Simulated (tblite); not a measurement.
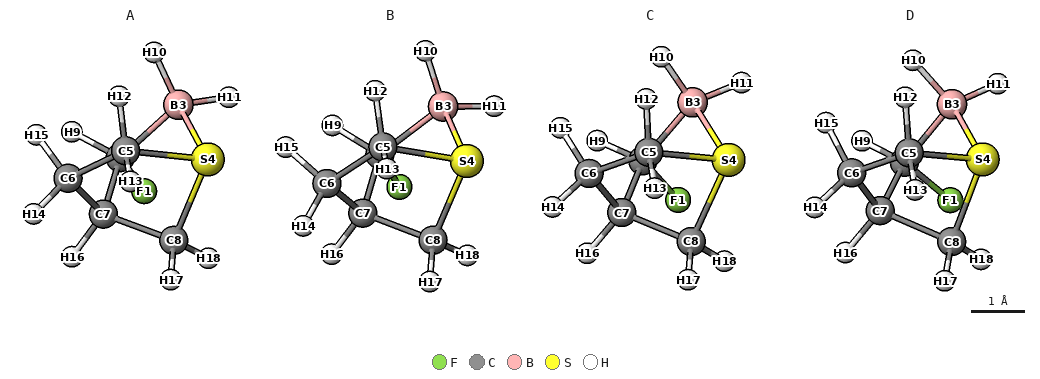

4 geometries from one relaxation of C$_{5}$H$_{10}$BFS, in shuffled order. A ball-and-stick model, seen from a free direction.

Method: GFN2-xTB geometry optimisation, gas phase (tblite 0.8.0). 

Q: Order the frames from highest to lowest energy.

A: D, C, A, B. They are steps 0, 11, 29, 70, at +0.922 eV, +0.134 eV, +0.029 eV relative to the last. The energy falls by 0.922 eV in 70 geometry steps. The largest move after the best rigid fit is that of the F atom, 0.72 Å. By element the largest moves are F 0.72 Å, H 0.65 Å, C 0.22 Å, B 0.22 Å, S 0.19 Å. Some distances before and after: B–S 1.882 → 1.987 Å, C–S 1.787 → 1.833 Å, C–C 1.488 → 1.530 Å, B–C 1.599 → 1.640 Å. Bond angles that change, for instance: C–B–H 106.0° → 114.6°, C–C–C 98.1° → 105.4°, S–C–C 99.9° → 107.0°. Groups turn about B–C by about 25°, C–C by about 25°, C–C by about 20°.

Run time: the GFN2-xTB geometry optimisation behind this (18 atoms in its input) needed 1.2 s (wall time) on one thread of Intel Xeon at 2.5 GHz, with a peak memory of 0.18 GiB. The host was shared with other jobs.
